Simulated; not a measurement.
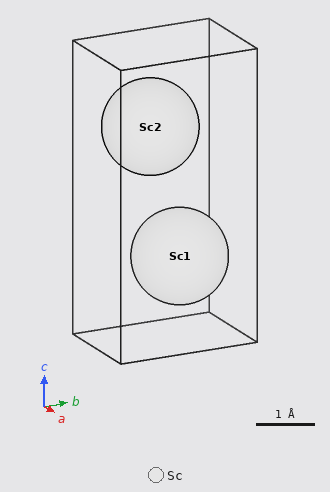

*The structure as given in the input (spheres-only view of the cell of the calculation, seen slightly off an axis; atoms are numbered from 1 in the order of the input).*

## Single-point calculation of Sc

- system: Sc (P6₃/mmc, 2 atoms in the cell)
- method: DFT, PBE, all-electron LAPW, non-relativistic, no spin polarisation

It belongs to a series of runs on one base structure; here: no relativity. Figures and captions count atoms from 1; the log counts them from 0 in places.

### Input
```yaml
crystal:
  lattice:
    - [3.3196090443, 0.0, 0.0]
    - [-1.6598045221, 2.874865763, 0.0]
    - [0.0, 0.0, 5.1653154883]
  atoms:
    - { symbol: Sc, position: [0.3333333333, 0.6666666667, 0.25] }
    - { symbol: Sc, position: [0.6666666667, 0.3333333333, 0.75] }
kpoints:
  mp_grid: { grid: [18, 18, 10] }
scf:
  occupations: { method: fermi_dirac, width: 0.05 }
hamiltonian:
  xc: pbe
  pseudopotentials:
    kind: all_electron
    lapw: { basis_error: 0.0005 }
    relativity: none
output:
  forces: true
  stress: true
  eigenvalues: true
```

Run on 1 thread of Arm Neoverse V2, 24 GiB of memory available, shared host.

Launched with:
```bash
dft run input.yaml --threads 1 --pin off --max-ram 3072MiB --backend cpu --events-out ev --progress --plain --runs-dir out
```

### The program's output
```
LAPW: plane waves up to 6.974 Å⁻¹, error target 5.0e-4 eV per atom; Sc in spheres of 1.608 Å, 11 of its electrons in bands, Dirac shells [] (how accurate: hamiltonian.pseudopotentials.lapw.basis_error, Limitations)
Engine: dft, aarch64-unknown-linux-gnu
Pseudopotentials: kind: all_electron
Pseudopotential: Sc, LAPW, valence charge 11, lapw/all_electron/none/Sc, Schrödinger's equation, point nucleus
Functional definition: PBE
  parameter kappa = 0.804
  parameter beta = 0.06672455060314922
  exchange = pbe_x(kappa = kappa, mu = beta*pi^2/3)
  correlation = pbe_c(beta = beta)
Crystal: 2 atoms, lattice volume = 49.295 Å³
Basis set: ecut = 185.29850769100656 eV, 287 PW (Γ), exchange–correlation at level 2
Bands: 15, of which v1, the nominal top of the filled ones, is band 11 counted from 1 (10 counted from 0)
Symmetry: 24 space group operations
Space group: P63/mmc (ITA 194), of the structure as read, at distance tolerance 3.7e-5 Å
k-points: 222 of 3240
Non-local potential: Sc, projectors of the file, none
Initial density: superposition of atomic densities (chi_scale 0.1, normalization cell)
Initial wavefunctions: plane waves of lowest kinetic energy (no species holds an atomic orbital)
Functional: x = pbe(κ = 0.804, μ = 0.2195149727645171), c = pbe(β = 0.06672455060314922)
iter 1 solved again at ethr=2.86e-4 eV; its pass at ethr=1.00e-1 eV (dr2=6.30e-2 eV) is discarded
SCF iter   1: F=—  HF=-41391.508862 eV  |F-HF|=—  |Δ(HF+E_count)|=         —  Δρ=1.18e-2  dr2=6.37e-2  ethr=2.86e-4  ⟨swp⟩=3.0  Hψ=24595  notcnv=0
preconditioner: auto → none  [metal: Δε(μ)=0.007 eV  Ē_g=2.582 eV  σ=0.050 eV  W_gap=0.03  n_scr=8 (ndim 8)  ℏωp=13.0 eV  f_vac=0.000  D(μ)=4.13/eV (n_scr^D=42)  sad-step TF]
SCF iter   2: F=—  HF=-41391.425651 eV  |F-HF|=—  |Δ(HF+E_count)|=   8.32e-2  Δρ=5.78e-3  dr2=1.73e-2  ethr=2.86e-4  ⟨swp⟩=2.9  Hψ=12193  notcnv=0
SCF iter   3: F=—  HF=-41391.427150 eV  |F-HF|=—  |Δ(HF+E_count)|=         —  Δρ=2.86e-3  dr2=4.21e-3  ethr=7.86e-5  ⟨swp⟩=2.0  Hψ=10814  notcnv=0
the basis was enlarged: its passes take 45.7 KiB over the memory plan, 1 of 1 planned eigensolver slots
iter 4 solved again at ethr=2.27e-8 eV; its pass at ethr=1.92e-5 eV (dr2=5.00e-6 eV) is discarded
SCF iter   4: F=—  HF=-41391.427950 eV  |F-HF|=—  |Δ(HF+E_count)|=   8.00e-4  Δρ=9.76e-5  dr2=5.04e-6  ethr=2.27e-8  ⟨swp⟩=3.0  Hψ=18305  notcnv=0
SCF iter   5: F=-41391.427949 eV  HF=-41391.427949 eV  |F-HF|=6.61e-9  |Δ(HF+E_count)|=   1.13e-6  Δρ=1.19e-5  dr2=7.59e-8  ethr=2.27e-8  ⟨swp⟩=3.0  Hψ=11638  notcnv=0
SCF 1 converged in 5 iterations: F = -41391.427949 eV  dr2 = 7.59e-8
SCF converged after 5 iterations
Free energy (F): -41391.427949 eV
Harris-Foulkes:  -41391.427949 eV  (|F-HF|=6.61e-9)
Internal energy: -41391.393893 eV  (E = F + TS)
E sigma→0 (E₀):  -41391.410921 eV
Entropy (-TS):   -0.034056 eV (-17.028 meV/atom)
Fermi energy:    9.555614 eV
--- Per-component energies (eV) ---
  E_band       = -326.278427
  E_kinetic    = 41350.366825
  E_xc         = -2114.219713
  E_electrostatic = -80627.541004  (all electrons and nuclei)
  E_smearing   = -0.034056  (= −TS)
  E_closure    = 0.000000  (closes the sum)
  E_atoms      = -41382.240883  (free atoms, spherical and without spin; not in F)
  Σ components = -41391.427949   (vs F -41391.427949, Δ=0.00e0)
  Basis errors (estimates in eV, not in F): energy 5.3e-5 per atom: plane waves 3.4e-5 (1.7e-5 summed), levels above the bands 1.8e-17, relativity 0.0e0, radial functions 1.9e-5, core shells 6.1e-9; eigenvalues (radial functions only) 3.4e-7; not estimated: angular momenta, meshes, grids; target (lapw.basis_error) 5.0e-4; muffin-tin radii Sc 1.608 Å
--- Forces (eV/Å), atoms counted from 1 ---
  atom   1  Sc     0.00000000     0.00000000     0.00000000
  atom   2  Sc    -0.00000000    -0.00000000     0.00000000
  max |Σ_I F_I| component: 1.85e-17 eV/Å
--- Stress (GPa, compression-positive) ---
        0.132333      -0.000000       0.000000
       -0.000000       0.132333       0.000000
        0.000000       0.000000       0.036206
  P = ⅓ Tr σ = 0.1003 GPa (1.003 kbar)
--- Band table (eV; the first three rows and the last of 222) ---
  k-point 0: bands = ["-39.1407", "-39.0647", "-18.5617", "-18.2169", "-18.2169", "-18.1492", "-18.1492", "-18.1199", "4.5477", "7.9611", "10.2221", "11.1105", "11.1105", "11.3717", "11.5558"]
  k-point 1: bands = ["-39.1388", "-39.0666", "-18.5512", "-18.2153", "-18.2153", "-18.1509", "-18.1509", "-18.1311", "4.6152", "7.8731", "10.1834", "11.0719", "11.0719", "11.3266", "11.5127"]
  k-point 2: bands = ["-39.1335", "-39.0720", "-18.5208", "-18.2105", "-18.2105", "-18.1635", "-18.1557", "-18.1557", "4.8147", "7.6014", "10.1326", "11.0032", "11.0032", "11.1969", "11.4017"]
  k-point 221: bands = ["-39.0642", "-39.0642", "-18.4700", "-18.4700", "-18.3628", "-18.3628", "-18.1939", "-18.1939", "9.1536", "9.1536", "9.4337", "9.4337", "9.8288", "9.8288", "11.9044"]
```

### Summary

| quantity | value |
| --- | --- |
| outcome | converged |
| space group (tolerance 0.01 Å) | P6₃/mmc (194) |
| electrons in bands (core shells apart) | 22 |
| free energy | −41391.4279 eV |
| Fermi energy | 9.556 eV |
| pressure | 0.10 GPa |
| largest force (length of the vector) | under 0.001 eV/Å |
| wall time | 20 s |
| peak memory | 0.46 GiB |
